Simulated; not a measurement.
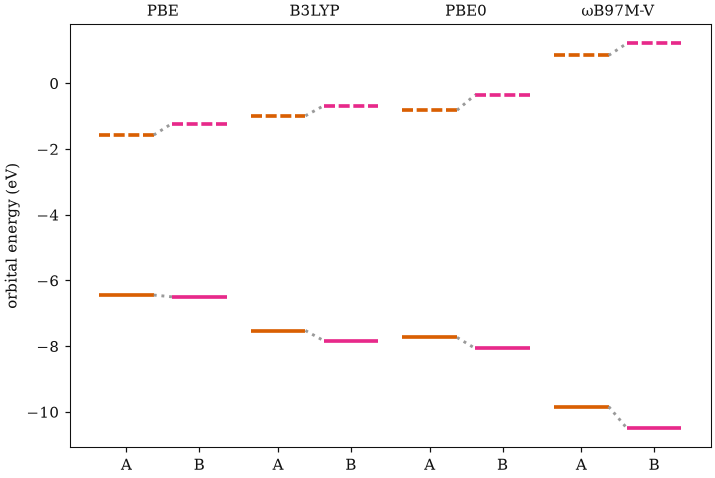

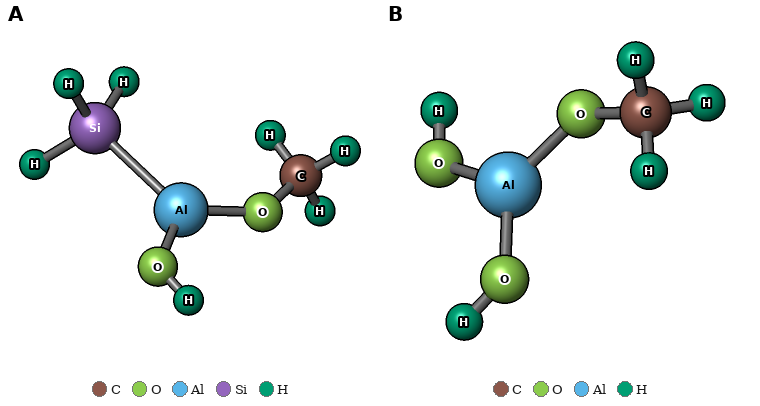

One change: A, CH₇AlO₂Si (SMILES C[O][Al]([OH])[SiH3]), becomes B, CH₅AlO₃ (SMILES C[O][Al]([OH])[OH]). SiH₃ on Al is replaced by OH. HOMO (solid) and LUMO (dashed) computed in def2-TZVPP at PBE0-D4/def2-TZVP geometries, both minima by their frequencies, gas phase. Empty levels above zero depend strongly on the basis.

### What does the change do to HOMO and LUMO?

PBE: the HOMO falls by 0.05 eV, the LUMO rises by 0.35 eV, and the separation goes from 4.87 to 5.27 eV. B3LYP: the HOMO falls by 0.31 eV, the LUMO rises by 0.31 eV, and the separation goes from 6.53 to 7.15 eV. PBE0: the HOMO falls by 0.33 eV, the LUMO rises by 0.47 eV, and the separation goes from 6.91 to 7.72 eV. ωB97M-V: the HOMO falls by 0.66 eV, the LUMO rises by 0.37 eV, and the separation goes from 10.69 to 11.71 eV.

### Do the functionals agree on the effect?

They agree on the direction for both levels; the HOMO shift lies between −0.66 and −0.05 eV and the LUMO shift between 0.31 and 0.47 eV, while the separations themselves differ by up to 6.4 eV between functionals.

Known limits of this run: one conformer of each flexible molecule.
